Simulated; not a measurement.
**Geometry relaxation of C$_{2}$H$_{6}$Al**

System: C$_{2}$H$_{6}$Al, multiplicity 2.
Method: r2SCAN/def2-SVP, UKS.

Figures and captions count atoms from 1; the log counts them from 0 in places.

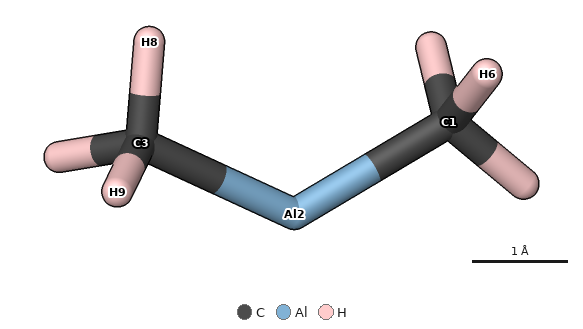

Figure 1. The structure as given in the input (stick view, seen at a tilt; atoms are numbered from 1 in the order of the input). Sticks mark near contacts.

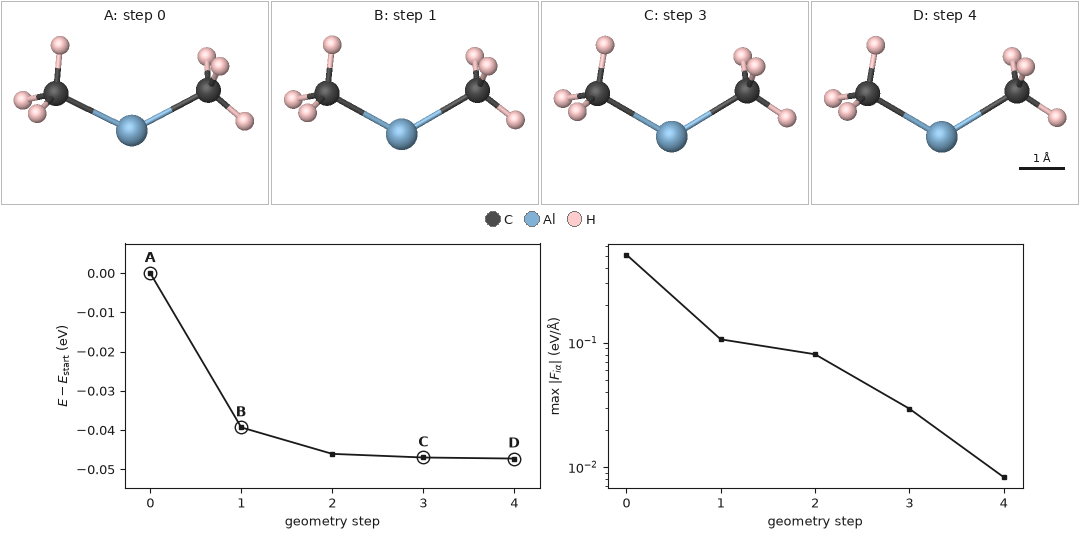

Figure 2. Frames of the relaxation (ball-and-stick view, seen at a tilt) above the curves, on which the letters mark them (the first geometry is step 0 here and step 1 in the log).

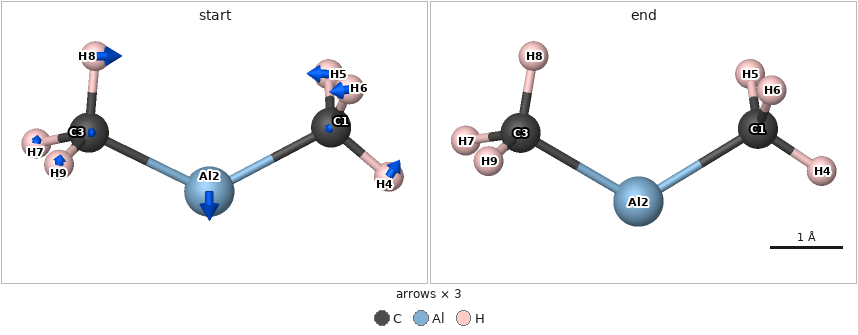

Figure 3. Before (left) and after (right) the relaxation, at one scale (ball-and-stick view, seen at a tilt). The blue arrows give the displacements, magnified 3 times. Over 4 geometry steps the energy falls by 0.047 eV. The largest force component goes from 0.51 to 0.0083 eV/Å. Al2 moves most after the best rigid fit: 0.14 Å. Largest moves by element: Al 0.14 Å, H 0.13 Å, C 0.04 Å. Among the contacts that change: Al2–C3 1.942 → 1.976 Å, C1–Al2 1.943 → 1.974 Å, C1–H6 1.095 → 1.106 Å, C1–H5 1.095 → 1.106 Å. Among the angles that change: C1–Al2–C3 126.3° → 118.6°, Al2–C1–H4 112.4° → 115.5°. (Atoms are counted from 1 in the order of the input.)

These pictures come from the run below.

Input:
```yaml
crystal:
  periodic: [false, false, false]
  atoms:
    - {symbol: C, position_ang: [-0.566700, 1.412600, -0.858500]}
    - {symbol: Al, position_ang: [-0.288600, -0.445300, -0.364300]}
    - {symbol: C, position_ang: [0.794700, -1.093100, 1.112200]}
    - {symbol: H, position_ang: [-1.184400, 1.517100, -1.752900]}
    - {symbol: H, position_ang: [-1.054000, 1.963400, -0.046800]}
    - {symbol: H, position_ang: [0.387100, 1.917300, -1.043800]}
    - {symbol: H, position_ang: [0.189400, -1.676700, 1.813200]}
    - {symbol: H, position_ang: [1.269800, -0.283800, 1.672000]}
    - {symbol: H, position_ang: [1.583200, -1.762300, 0.753400]}
basis:
  gaussian: {orbitals: def2-SVP}
relax: {}
magnetization: {spin_polarized: true, initial_magnetization: 1}
hamiltonian: {xc: r2scan}
```

Command:
```bash
dft run job.yaml --threads 1 --pin off --max-ram 3480MiB --events-out events.jsonl --progress --plain --runs-dir runs
```

What the program printed:
```
The last accepted step is kept in runs//last_step.txt (removed where the run ends without a failure and the disk answers)
Functional definition: r2SCAN
  name "r2SCAN"
  parameter k0 = 0.174
  parameter k1 = 0.065
  parameter a1 = 4.9479
  exchange = r2scan_x(k0 = k0, k1 = k1, a1 = a1)
  correlation = r2scan_c
857 factors; their error is unknown
mean field evaluation 1: about -8749.2828 eV, gradient 5.0e1 eV
mean field evaluation 2: about -8736.3734 eV, gradient 6.4e1 eV
mean field evaluation 4: about -8761.9809 eV, gradient 1.4e0 eV
mean field evaluation 8: about -8761.9984 eV, gradient 3.6e-2 eV
mean field evaluation 16: about -8761.9621 eV, gradient 2.8e-5 eV
mean field -8761.96207155 eV, -321.9961670582 hartree, gradient 2.8e-5 eV, S^2 0.751613; 0 other end points of the search recorded, 0 dependent functions left out
the calculation of the forces begins
reference -8761.96208560 eV, -321.9961675744 hartree; 16, 15 occupied and 60, 61 virtual orbitals, 857 factors
relax step   1: F+E_penalty+E_count = -8761.96207155 eV  Δ(F+E_penalty+E_count) = +0.000e0 eV  max|allowed force component| = 5.105e-1 eV/Å  Δτ_max = 0.0000 Å  (32 SCF iters, accepted)
these checks for a lower state are left out or cut short: starts, cluster_reference, orbital_swaps, neighbouring_geometries, increment
857 factors; their error is unknown
mean field -8762.00137613 eV, -321.9976114748 hartree, gradient 2.4e-5 eV, S^2 0.751707; 0 other end points of the search recorded, 0 dependent functions left out
the calculation of the forces begins
reference -8762.00139011 eV, -321.9976119888 hartree; 16, 15 occupied and 60, 61 virtual orbitals, 857 factors
relax step   2: F+E_penalty+E_count = -8762.00137613 eV  Δ(F+E_penalty+E_count) = -3.930e-2 eV  max|allowed force component| = 1.064e-1 eV/Å  Δτ_max = 0.0840 Å  (34 SCF iters, accepted)
these checks for a lower state are left out or cut short: starts, cluster_reference, orbital_swaps, neighbouring_geometries, increment
857 factors; their error is unknown
mean field -8762.00811803 eV, -321.9978592353 hartree, gradient 2.1e-5 eV, S^2 0.751796; 0 other end points of the search recorded, 0 dependent functions left out
the calculation of the forces begins
reference -8762.00813199 eV, -321.9978597482 hartree; 16, 15 occupied and 60, 61 virtual orbitals, 857 factors
relax step   3: F+E_penalty+E_count = -8762.00811803 eV  Δ(F+E_penalty+E_count) = -6.742e-3 eV  max|allowed force component| = 8.074e-2 eV/Å  Δτ_max = 0.0473 Å  (34 SCF iters, accepted)
these checks for a lower state are left out or cut short: starts, cluster_reference, orbital_swaps, neighbouring_geometries, increment
857 factors; their error is unknown
mean field evaluation 32: about -8762.0400 eV, gradient 5.1e-1 eV
mean field -8762.00904335 eV, -321.9978932402 hartree, gradient 1.9e-5 eV, S^2 0.751808; 0 other end points of the search recorded, 0 dependent functions left out
the calculation of the forces begins
reference -8762.00905730 eV, -321.9978937526 hartree; 16, 15 occupied and 60, 61 virtual orbitals, 857 factors
relax step   4: F+E_penalty+E_count = -8762.00904335 eV  Δ(F+E_penalty+E_count) = -9.253e-4 eV  max|allowed force component| = 2.949e-2 eV/Å  Δτ_max = 0.0248 Å  (34 SCF iters, accepted)
these checks for a lower state are left out or cut short: starts, cluster_reference, orbital_swaps, neighbouring_geometries, increment
857 factors; their error is unknown
mean field -8762.00931328 eV, -321.9979031597 hartree, gradient 1.8e-5 eV, S^2 0.751815; 0 other end points of the search recorded, 0 dependent functions left out
the calculation of the forces begins
reference -8762.00932721 eV, -321.9979036717 hartree; 16, 15 occupied and 60, 61 virtual orbitals, 857 factors
relax step   5: F+E_penalty+E_count = -8762.00931328 eV  Δ(F+E_penalty+E_count) = -2.699e-4 eV  max|allowed force component| = 8.311e-3 eV/Å  Δτ_max = 0.0179 Å  (35 SCF iters, accepted)
857 factors; their error is unknown
mean field evaluation 64: about -8762.0093 eV, gradient 3.3e-5 eV
mean field -8762.00931328 eV, -321.9979031597 hartree, gradient 1.9e-5 eV, S^2 0.751815; 1 other end points of the search recorded, 0 dependent functions left out
the calculation of the forces begins
reference -8762.00932721 eV, -321.9979036717 hartree; 16, 15 occupied and 60, 61 virtual orbitals, 857 factors
Total energy: -8762.00932721 eV, -321.9979036717 hartree
Atom 0 at    -0.561095     1.378391    -0.851930 Å, force     0.001774    -0.003562     0.008311 eV/Å
Atom 1 at    -0.351058    -0.541889    -0.446624 Å, force    -0.002309    -0.005610    -0.005106 eV/Å
Atom 2 at     0.776613    -1.067751     1.088694 Å, force    -0.000730     0.005247    -0.000914 eV/Å
Atom 3 at    -1.175666     1.611588    -1.734585 Å, force    -0.001030    -0.000243    -0.001971 eV/Å
Atom 4 at    -1.013665     1.889400     0.018759 Å, force     0.001100     0.001728    -0.000697 eV/Å
Atom 5 at     0.434478     1.837175    -0.999667 Å, force     0.000759     0.002283    -0.001191 eV/Å
Atom 6 at     0.201769    -1.644134     1.834836 Å, force    -0.000944     0.000304     0.000180 eV/Å
Atom 7 at     1.210994    -0.190333     1.599827 Å, force     0.001506    -0.000957     0.002119 eV/Å
Atom 8 at     1.608130    -1.723247     0.775191 Å, force    -0.000126     0.000809    -0.000731 eV/Å
Dipole moment:     0.042962     0.063469     0.053407 e Å
```

Trajectory as extended XYZ (Å, eV, eV/Å), 5 frames, from step=1 to step=5:
```
9
Properties=species:S:1:pos:R:3:forces:R:3 step=1 energy=-8761.96207
C    -0.5667    1.4126   -0.8585    0.0602   0.0388   0.0751
Al   -0.2886   -0.4453   -0.3643   -0.3359  -0.5105  -0.4037
C     0.7947   -1.0931    1.1122    0.0512   0.1639   0.0557
H    -1.1844    1.5171   -1.7529   -0.1655   0.0658  -0.2400
H    -1.0540    1.9634   -0.0468   -0.1784   0.1849   0.2561
H     0.3871    1.9173   -1.0438    0.3170   0.1795  -0.0846
H     0.1894   -1.6767    1.8132   -0.1647  -0.1832   0.1897
H     1.2698   -0.2838    1.6720    0.2047   0.2666   0.2475
H     1.5832   -1.7623    0.7534    0.2115  -0.2058  -0.0959
9
Properties=species:S:1:pos:R:3:forces:R:3 step=2 energy=-8762.00138
C    -0.5597    1.3947   -0.8490   -0.0482   0.0621  -0.0761
Al   -0.3270   -0.5033   -0.4115   -0.0641  -0.1064  -0.0760
C     0.7869   -1.0727    1.1006    0.0385   0.0034   0.0505
H    -1.1777    1.5492   -1.7452   -0.0294   0.0749  -0.0446
H    -1.0399    1.9353   -0.0155   -0.0437   0.0156   0.0759
H     0.4120    1.8881   -1.0206    0.0869   0.0096  -0.0140
H     0.1908   -1.6577    1.8190   -0.0291  -0.0663   0.0737
H     1.2554   -0.2406    1.6503    0.0156   0.0791   0.0139
H     1.5898   -1.7439    0.7565    0.0734  -0.0721  -0.0033
9
Properties=species:S:1:pos:R:3:forces:R:3 step=3 energy=-8762.00812
C    -0.5634    1.3881   -0.8546   -0.0480   0.0436  -0.0681
Al   -0.3445   -0.5302   -0.4341    0.0136   0.0257   0.0138
C     0.7837   -1.0724    1.0968    0.0195  -0.0291   0.0281
H    -1.1790    1.5964   -1.7471    0.0566  -0.0152   0.0807
H    -1.0309    1.9123    0.0016    0.0199  -0.0305  -0.0174
H     0.4248    1.8628   -1.0092   -0.0251  -0.0303   0.0119
H     0.2007   -1.6548    1.8341    0.0178   0.0295  -0.0215
H     1.2363   -0.2131    1.6255   -0.0299  -0.0270  -0.0374
H     1.6030   -1.7400    0.7715   -0.0244   0.0332   0.0097
9
Properties=species:S:1:pos:R:3:forces:R:3 step=4 energy=-8762.00904
C    -0.5616    1.3820   -0.8522   -0.0237   0.0139  -0.0294
Al   -0.3499   -0.5386   -0.4421    0.0142   0.0239   0.0145
C     0.7795   -1.0687    1.0916    0.0049  -0.0247   0.0094
H    -1.1754    1.6046   -1.7398    0.0210  -0.0039   0.0295
H    -1.0223    1.8987    0.0115    0.0122  -0.0156  -0.0084
H     0.4309    1.8480   -1.0018   -0.0121  -0.0153   0.0073
H     0.2012   -1.6472    1.8346    0.0112   0.0149  -0.0112
H     1.2228   -0.1992    1.6099   -0.0145  -0.0100  -0.0184
H     1.6052   -1.7304    0.7728   -0.0133   0.0169   0.0068
9
Properties=species:S:1:pos:R:3:forces:R:3 step=5 energy=-8762.00931
C    -0.5611    1.3784   -0.8519    0.0018  -0.0036   0.0083
Al   -0.3511   -0.5419   -0.4466   -0.0023  -0.0056  -0.0051
C     0.7766   -1.0678    1.0887   -0.0007   0.0052  -0.0009
H    -1.1757    1.6116   -1.7346   -0.0010  -0.0002  -0.0020
H    -1.0137    1.8894    0.0188    0.0011   0.0017  -0.0007
H     0.4345    1.8372   -0.9997    0.0008   0.0023  -0.0012
H     0.2018   -1.6441    1.8348   -0.0009   0.0003   0.0002
H     1.2110   -0.1903    1.5998    0.0015  -0.0010   0.0021
H     1.6081   -1.7232    0.7752   -0.0001   0.0008  -0.0007
```

Results in brief:

```json
{"quantity": "outcome", "value": "converged"}
{"quantity": "total energy", "value": "−321.997904 hartree"}
{"quantity": "basis functions", "value": "76"}
{"quantity": "largest force", "value": "0.009 eV/Å"}
{"quantity": "⟨S²⟩", "value": "0.752"}
{"quantity": "SCF solution under orbital rotations", "value": "stable"}
{"quantity": "dipole moment", "value": "0.45 D"}
{"quantity": "hardware", "value": "1 thread of Intel Xeon @ 2.90GHz (Ice Lake), 64 GiB of memory available, shared host"}
{"quantity": "wall time", "value": "26 s"}
{"quantity": "peak memory", "value": "0.21 GiB"}
```
